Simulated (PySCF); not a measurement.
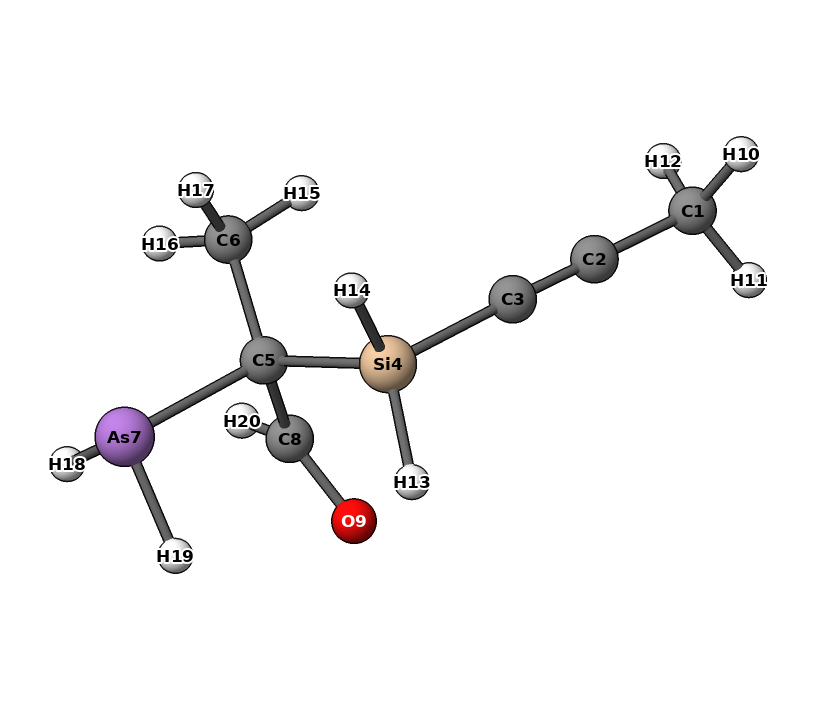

The questions are on isotropic NMR shieldings of the H atoms. The geometry was computed by an optimisation with GFN2-xTB. No frequency run is at hand to confirm it as a minimum. Method: GIAO PBE0/pcSseg-1 NMR shielding, non-relativistic, gas phase (PySCF 2.14.0).

List the isotropic NMR shieldings of the H atoms.

| atom | σ (ppm) |
| --- | --- |
| H10 | 29.66 |
| H11 | 29.63 |
| H12 | 29.71 |
| H13 | 26.76 |
| H14 | 27.32 |
| H15 | 29.82 |
| H16 | 30.41 |
| H17 | 30.30 |
| H18 | 28.24 |
| H19 | 28.88 |
| H20 | 22.00 |

The geometry is semi-empirical. Around As, Si such bond lengths and angles can be off by a tenth of an ångström or more and by several degrees, and values that hang on the shape move with them.

Run time: the PBE0/pcSseg-1 NMR shielding run behind this (20 atoms in its input) took 65 s of wall time on one thread of Arm Neoverse V2, with a peak memory of 1.1 GiB. The host was shared with other jobs.
